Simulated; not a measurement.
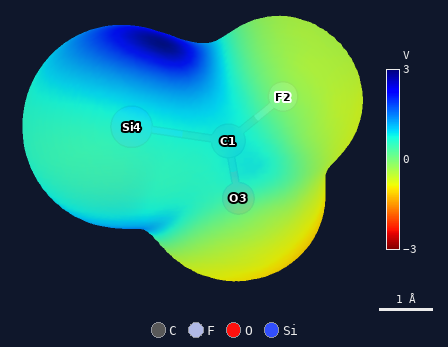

The picture shows: CFOSi (doublet). The molecular electrostatic potential painted on the density surface at 0.002 e/bohr³, seen at a tilt; red is negative and blue positive.

Geometry: B3LYP-D3(BJ)/6-311G**.

Theory: isolated molecule in a Gaussian basis; Kohn-Sham density functional theory, functional PBE0.

Question: Where is the surface potential most negative and most positive?

Answer: The most negative region (about −1.2 V) lies over O3, the most positive (about +2.9 V) over Si4. O3 is a likely acceptor of a hydrogen bond.

Time and hardware: the run behind this (4 atoms in its input) took 5.7 s on one thread of Intel Xeon 6975P-C (Granite Rapids). The host was shared, so the time is rough. The program was a development build.
